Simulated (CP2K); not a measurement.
# 2-acetylthiazole: C 1s absorption

2-acetylthiazole (C₅H₅NOS) as a free molecule: its C 1s excitations, computed by linear-response time-dependent DFT in CP2K (PBE with 45 % exact exchange, aug-cc-pVDZ basis) at a relaxed geometry; the core level is corrected by the GW2X method. Each line is drawn as a Gaussian of 0.6 eV full width. Dashed lines mark the ionisation thresholds.

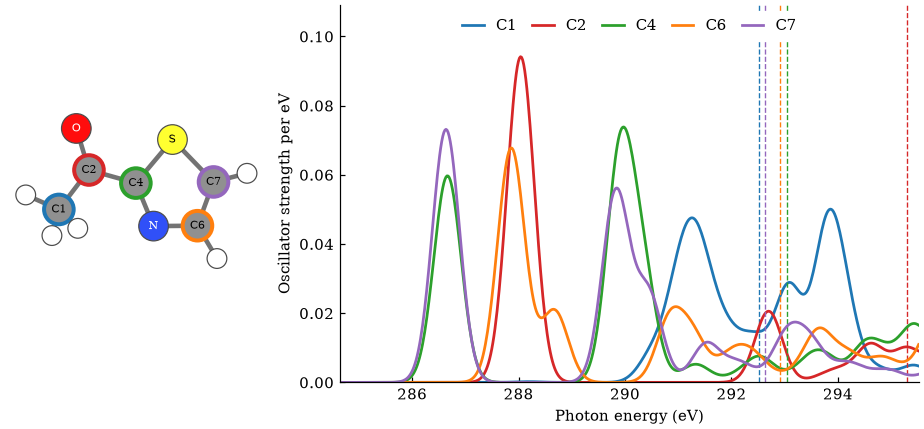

The first maxima lie at 286.6 eV for C7 (bonded to C, S and H), 286.7 eV for C4 (bonded to C, N and S), 287.9 eV for C6 (bonded to C, N and H), 288.0 eV for C2 (bonded to two C and O) and 291.3 eV for C1 (bonded to C and three H). The level of C2 is the deepest: its ionisation energy, 295.3 eV, exceeds that of C1 by 2.8 eV. Against measured spectra such C 1s lines come out up to 2.5 eV too high, by how much varies from molecule to molecule. Vibrations aren't included. Lines above the threshold stand for a continuum and depend on the basis set.

The run (CP2K, core-level spectrum, PBEh(45%), all-electron, C5H5NOS, 13 atoms, basis aug-cc-pVDZ) took 75 s on 2 threads of Arm Neoverse V1, shared host.
